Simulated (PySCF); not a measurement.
# C$_{5}$H$_{10}$NSi$_{2}$ (doublet): what the fields show

The calculation's input:

```
{"job": {"kind": "epr", "basis": "pcH-1"}, "charge": 0, "multiplicity": 2}
C      2.884456    -2.020500     0.583601
C      1.987572    -1.254830     0.821153
Si     0.604600    -0.055470     1.144428
Si     0.901239     2.081771     0.367364
N     -0.459452     1.958210    -0.680378
C     -1.167816     0.728163    -0.945381
C     -0.803911    -0.380856    -0.025042
C     -1.527725    -1.665931    -0.192563
H      3.671675    -2.691010     0.385724
H      0.215504    -0.302670     2.547818
H      2.131119     2.400870    -0.377969
H      0.658011     3.209623     1.278387
H     -0.719475     2.698426    -1.311021
H     -2.255037     0.918678    -0.879186
H     -0.989129     0.402763    -1.989887
H     -1.163123    -2.207881    -1.071564
H     -2.598444    -1.506303    -0.340014
H     -1.378824    -2.306737     0.672874
```

Command:

```sh
OMP_NUM_THREADS=1 python probes_run.py task.json out
```

Geometry: GFN2-xTB.

Level of theory: UKS B3LYP, pcH-1 on C H N Si, non-relativistic, mean-field spin-orbit, GIAO (PySCF 2.14.0, density-fitted response routines).

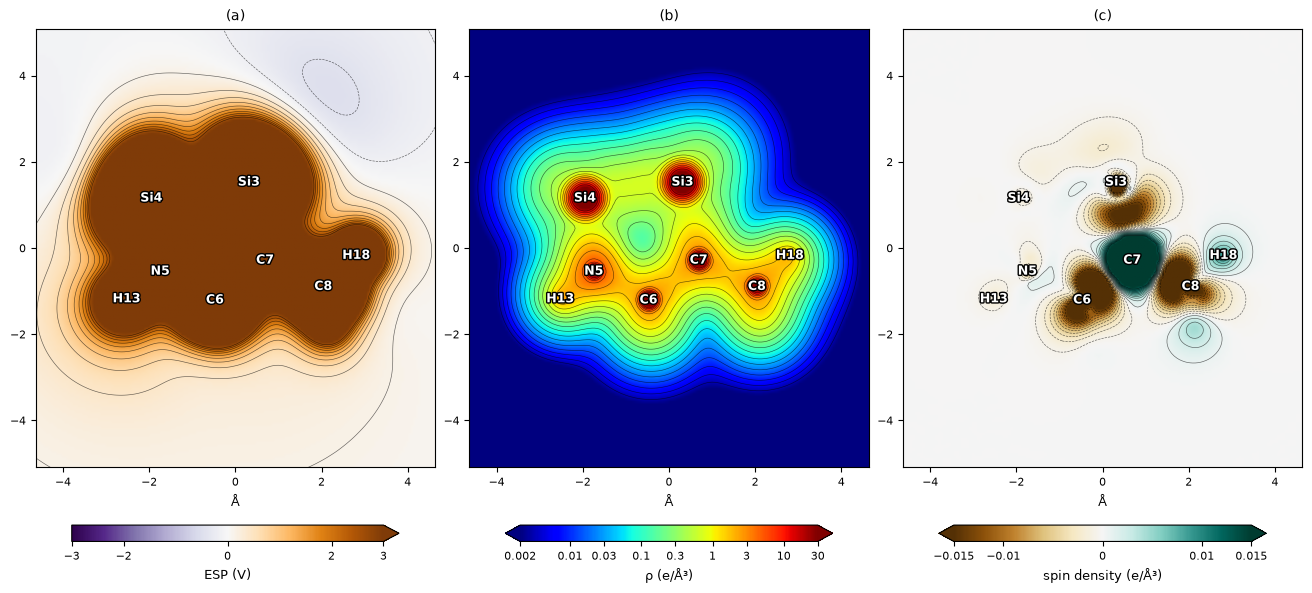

Figure 1. (a) electrostatic potential; (b) electron density; (c) spin density (α minus β) on the plane of atoms Si4, Si3 and C7.

Q: Interpret the plot.

A: Atoms in the plane: Si, N, C and H. C–N (1.44 Å): ρ at the midpoint is about 1.9 e/Å³. Si–N (1.72 Å): ρ at the midpoint is about 1.1 e/Å³. C–Si (1.86 Å): the density is about 0.96 e/Å³ at the midpoint. Si–Si (2.29 Å): ρ is about 0.68 e/Å³ halfway. N–H (1.01 Å): the density is about 2.8 e/Å³ at the midpoint. The unpaired spin (1 electron) lies mostly on C7 (about 0.6) and Si3 (about 0.1), in electrons by Hirshfeld's partition. In this plane, outside the dense part of the molecule, the potential is most negative (−0.5 V) near C2, which lies off the plane.

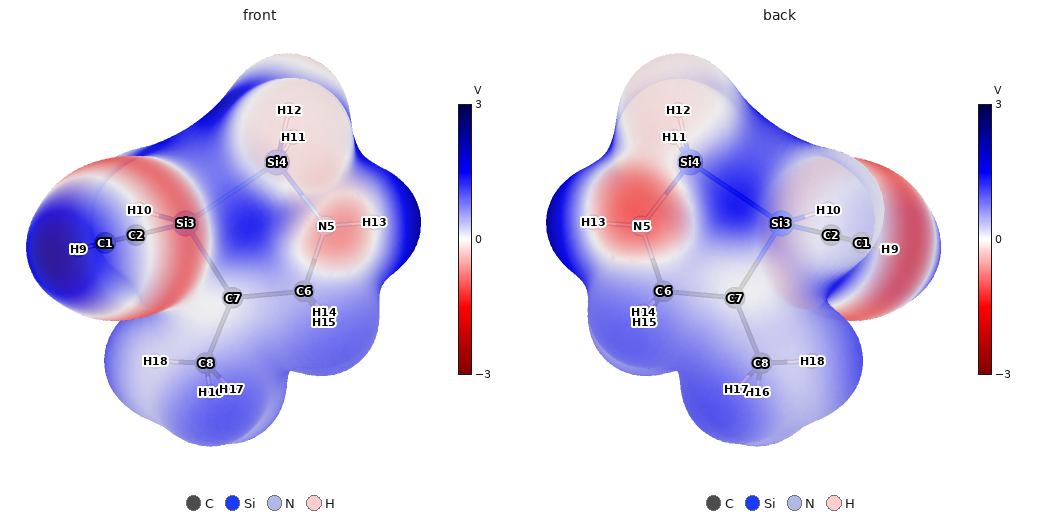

Figure 2. The molecular electrostatic potential painted on the density surface at 0.004 e/bohr³, seen from the front and from behind; red is negative and blue positive.

Q: Describe the electrostatic potential map.

A: The most negative region (about −1.0 V) lies over C1, C2 and N5, the most positive (about +2.2 V) over H9 and H13.

Time and hardware: the PySCF run behind this (18 atoms in its input) took 2.2 min on one thread of Arm Neoverse V1, with a peak memory of 1.1 GiB. The host was shared, so the time is rough.
